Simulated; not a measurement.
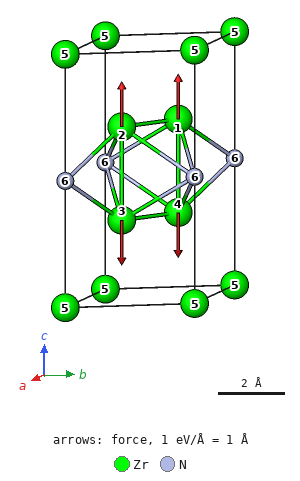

Starting geometry of a crystal of Zr5N (a generated structure, set up in P6/mmm) (coarse preliminary run) with the computed forces as red arrows. Style: ball-and-stick. Shown: the cell of the calculation, slightly off an axis.

Method: DFT PBE, scalar-relativistic, plane waves, PAW. Settings: plane-wave cutoff 420 eV; k-point mesh 6 × 6 × 2; occupations gaussian; smearing width 0.1 eV; no spin polarisation; cell and atoms relaxed; force threshold 0.04 eV/Å; at most 70 steps.

Q: Is this structure relaxed? If not, where do the atoms go?

A: It isn't relaxed: the largest force vector, on Zr atoms, is 1.41 eV/Å. The atoms end up moving mostly along the starting forces (cosine between the two patterns 1.00). The energy falls by 1044 meV per atom in 13 accepted moves (16 points after the start). Largest force component: 1.4 eV/Å at the start, 0.0017 eV/Å at the end. The pressure goes from 16.79 to −0.01 GPa. The line search rejected the trial step at point 9 of the run, counted from 0. The SCF was repeated twice at an unchanged geometry on a basis and grid sized afresh for the cell, which shifted the energy by 43.2 meV per atom at most. The largest moves relative to the cell, 0.36 Å, are those of Zr1, Zr2, Zr3 and Zr4. Zr1 goes along +c. N stays in place. The drawn cell changes as follows: a = b 4.045 → 5.169 Å (+27.8 %), c 7.832 → 5.191 Å (−33.7 %); the volume changes by +8.2 %. Near-neighbour distances that change, for instance: Zr1–Zr4 4.945 → 2.566 Å, Zr5–N6 3.916 → 2.595 Å, Zr1–Zr2 2.335 → 2.984 Å, Zr1–N6 2.745 → 3.260 Å. New near contacts form: Zr1–Zr4 (4.95 → 2.57 Å), Zr2–Zr3 (4.95 → 2.57 Å), Zr5–N6 (3.92 → 2.60 Å). The space group stays P6/mmm (No. 191).

Limits of the set-up: the k-point mesh may be coarse for a cell with partly filled bands.

The PBE cell relaxation behind this (6 atoms in its input) took 57 s of wall time on one thread of Intel Xeon Platinum 8375C (Ice Lake), with a peak memory of 0.47 GiB. Launch command: `dft run input.yaml --threads 1 --pin off --max-ram 2560MiB --backend cpu --events-out ev --progress --plain --runs-dir out`. The host was shared, so the time is rough. The program was a development build.
